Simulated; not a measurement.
A series of calculations on BNH₂F

Part 1: Relaxation

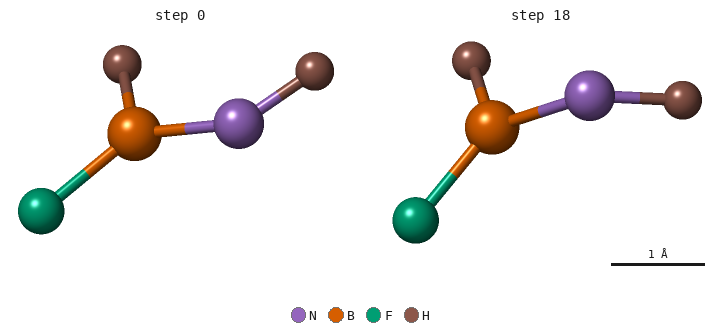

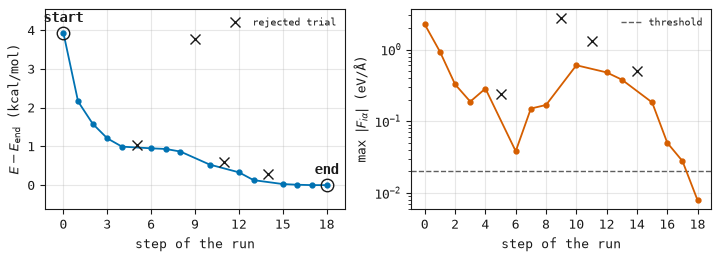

First and last geometry of a relaxation of BNH₂F (multiplicity 2), with the history of the run. Style: ball-and-stick. Shown from a free direction.

The run was meant to prepare an end point of a later path (hydrogen shift) calculation, from a guessed geometry; whether the relaxed structure still is that end point isn't judged here.

These are results of UKS PBE0-D4/def2-SVP, not measurements. Settings: collinear spin; force threshold 0.02 eV/Å; at most 50 steps.

Question: Read the history and describe the run.

Answer: It converged. After 14 accepted moves (18 points after the start) the energy has fallen by 3.93 kcal/mol. The largest force component goes from 2.2 to 0.0079 eV/Å. The line search rejected the trial steps at points 5, 9, 11, 14 of the run, counted from 0. The N atom moves most after the best rigid fit: 0.34 Å. Largest moves by element: N 0.34 Å, H 0.32 Å, F 0.19 Å, B 0.09 Å. Among the contacts that change: B–N 1.326 → 1.398 Å, H–N 0.998 → 1.017 Å, B–H 1.201 → 1.216 Å. Bond angles that change, for instance: B–N–H 136.5° → 130.0°, N–B–F 128.3° → 122.3°, F–B–H 115.4° → 119.3°. Among other motions, groups turn about B–N by about 70°. The run took 37 s on 1 thread of Arm Neoverse V1 (shared host), peak memory 0.13 GiB.

Part 2: Relaxation

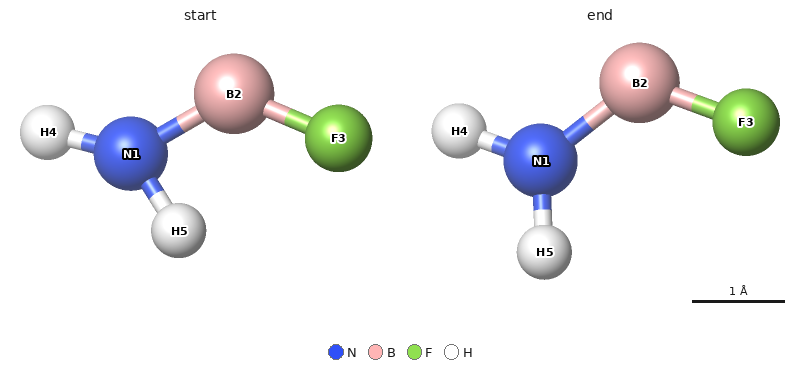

The structure of BNH₂F (multiplicity 2) before (left) and after (right) a relaxation, at one scale.

The picture is a ball-and-stick view, seen at a tilt.

The run was meant to prepare an end point of a later path (hydrogen shift) calculation, from a guessed geometry; whether the relaxed structure still is that end point isn't judged here.

All numbers below come from UKS PBE0-D4/def2-SVP.

The input:
```yaml
crystal:
  periodic: [false, false, false]
  atoms:
    - { symbol: "N", position_ang: [-0.82809, 0.0848, -0.42107] }
    - { symbol: B, position_ang: [0.42901, -0.01344, -0.01097] }
    - { symbol: F, position_ang: [1.53628, 0.0478, -0.73691] }
    - { symbol: H, position_ang: [-1.7317, 0.05673, 0.00188] }
    - { symbol: H, position_ang: [-0.41054, 0.20265, -1.36625] }
magnetization:
  spin_polarized: true
  initial_magnetization: 1
basis:
  gaussian: { orbitals: def2-SVP }
hamiltonian:
  xc: pbe0
  dispersion: d4
relax:
  f_tol: 0.02
  max_steps: 50
```

Launched with:
```bash
dft run input.yaml --threads 1 --pin off --max-ram 2048MiB --backend cpu --events-out ev --progress --plain --runs-dir out
```

> Describe what moved and what it gained.

H5 moves most after the best rigid fit: 0.45 Å. Largest moves by element: H 0.45 Å, F 0.19 Å, N 0.14 Å, B 0.13 Å. Among the contacts that change: B2–H5 1.609 → 2.116 Å, N1–B2 1.326 → 1.387 Å, N1–H5 1.040 → 1.016 Å, N1–H4 0.998 → 1.010 Å. Bond angles that change, for instance: B2–N1–H5 84.8° → 122.6°, H4–N1–H5 138.7° → 114.7°, B2–N1–H4 136.5° → 122.7°. Over 6 accepted moves (7 points after the start) the energy falls by 1.105 eV. The largest force component goes from 4.6 to 0.0091 eV/Å. The line search rejected the trial step at point 4 of the run, counted from 0. Cost: 16 s on 1 thread of Arm Neoverse V1 (shared host), peak memory 0.13 GiB.

Part 3: Path

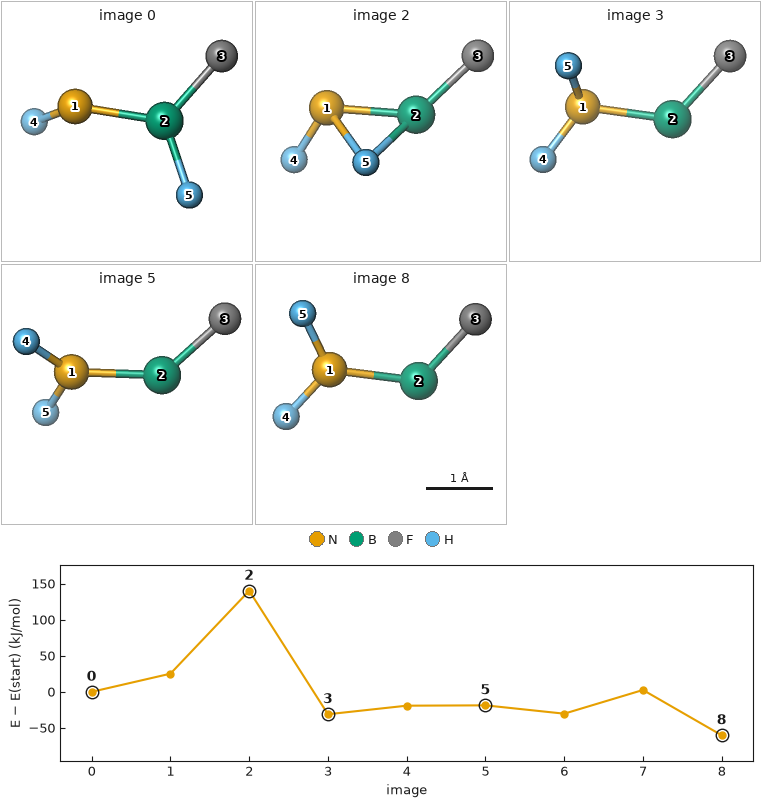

A nudged-elastic-band calculation for BNH$_{2}$F (multiplicity 2). Images are numbered from 0 (start) to 8 (end). The picture is a ball-and-stick view, seen at a tilt.

The calculation used UKS PBE0-D4/def2-SVP.

The input:
```yaml
crystal:
  periodic: [false, false, false]
  atoms:
    - { symbol: "N", position_ang: [-0.85595, 0.393498, -0.244413] }
    - { symbol: B, position_ang: [0.446398, -0.001127, 0.074036] }
    - { symbol: F, position_ang: [1.417112, -0.042443, -0.831403] }
    - { symbol: H, position_ang: [-1.720485, -0.141313, -0.240876] }
    - { symbol: H, position_ang: [0.712915, -0.208615, 1.242656] }
magnetization:
  spin_polarized: true
  initial_magnetization: 1
basis:
  gaussian: { orbitals: def2-SVP }
hamiltonian:
  xc: pbe0
  dispersion: d4
neb:
  order_check: false
  images: 7
  f_tol: 0.05
  max_iterations: 60
  final_atoms:
    - { symbol: "N", position_ang: [-0.46942944, -0.01093955, 0.24291015] }
    - { symbol: B, position_ang: [0.37501191, 0.06531579, -0.85512401] }
    - { symbol: F, position_ang: [1.6944214, 0.02800519, -0.74252424] }
    - { symbol: H, position_ang: [-1.47551646, 0.01728155, 0.16005073] }
    - { symbol: H, position_ang: [-0.1244974, -0.09966297, 1.19468737] }
  initial_path:
    images:
      - { positions_ang: [[-0.85595, 0.393498, -0.244413], [0.446398, -0.001127, 0.074036], [1.417112, -0.042443, -0.831403], [-1.720485, -0.141313, -0.240876], [0.712915, -0.208615, 1.242656]] }
      - { positions_ang: [[-0.80378775, 0.32178209, -0.24480064], [0.4982723, -0.02105675, 0.03724569], [1.47121848, -0.00439944, -0.8598884], [-1.65855205, -0.10462183, -0.1041768], [0.49283901, -0.19170407, 1.17162015]] }
      - { positions_ang: [[-0.75162549, 0.25006618, -0.24518829], [0.55014661, -0.04098651, 0.00045538], [1.52532495, 0.03364412, -0.88837379], [-1.5966191, -0.06793066, 0.0325224], [0.27276303, -0.17479313, 1.1005843]] }
      - { positions_ang: [[-0.69946324, 0.17835027, -0.24557593], [0.60202091, -0.06091626, -0.03633493], [1.57943143, 0.07168768, -0.91685919], [-1.53468615, -0.03123948, 0.1692216], [0.05268704, -0.1578822, 1.02954845]] }
      - { positions_ang: [[-0.64730098, 0.10663437, -0.24596357], [0.65389521, -0.08084602, -0.07312524], [1.6335379, 0.10973124, -0.94534458], [-1.4727532, 0.00545169, 0.3059208], [-0.16738894, -0.14097127, 0.9585126]] }
      - { positions_ang: [[-0.6028331, 0.07724089, -0.12374514], [0.58417439, -0.04430557, -0.26862493], [1.64875878, 0.08929972, -0.8946395], [-1.47344401, 0.00840915, 0.26945328], [-0.15666606, -0.1306442, 1.01755629]] }
      - { positions_ang: [[-0.55836521, 0.04784741, -0.00152671], [0.51445356, -0.00776511, -0.46412462], [1.66397965, 0.06886821, -0.84393441], [-1.47413483, 0.01136662, 0.23298576], [-0.14594317, -0.12031712, 1.07659998]] }
      - { positions_ang: [[-0.51389733, 0.01845393, 0.12069172], [0.44473273, 0.02877534, -0.65962432], [1.67920052, 0.0484367, -0.79322933], [-1.47482564, 0.01432408, 0.19651825], [-0.13522029, -0.10999005, 1.13564368]] }
      - { positions_ang: [[-0.46942944, -0.01093955, 0.24291015], [0.37501191, 0.06531579, -0.85512401], [1.6944214, 0.02800519, -0.74252424], [-1.47551646, 0.01728155, 0.16005073], [-0.1244974, -0.09966297, 1.19468737]] }
```

Command:
```bash
dft run input.yaml --threads 1 --pin off --max-ram 2048MiB --backend cpu --events-out ev --progress --plain --runs-dir out
```

Question: Describe the mechanism and the energy profile.

Answer: The highest point, image 2, lies 140.2 kJ/mol above the start and 200.4 kJ/mol above the end; the end is at −60.3 kJ/mol relative to the start. The profile has 3 maxima (images 2, 5, 7) with a dip at image 3, 6 (−31.1 kJ/mol, −30.3 kJ/mol), so the process runs in steps. The path has more than one stage, and so few images may leave a stage unresolved. Breaking: B2–H5 (1.22 → 1.33 at the top → 2.12 Å). Forming: N1–H5 (2.24 → 1.37 at the top → 1.02 Å). The band converged in 28 iterations. The largest component of the band force went from 8 to 0.017 eV/Å. The climbing image converged on the top of the path. Its vibrational analysis gives one imaginary mode (1596i cm⁻¹), as a transition state must have.

The run took 5.3 min on 1 thread of Arm Neoverse V1, with other jobs on the host, peak memory 0.12 GiB.
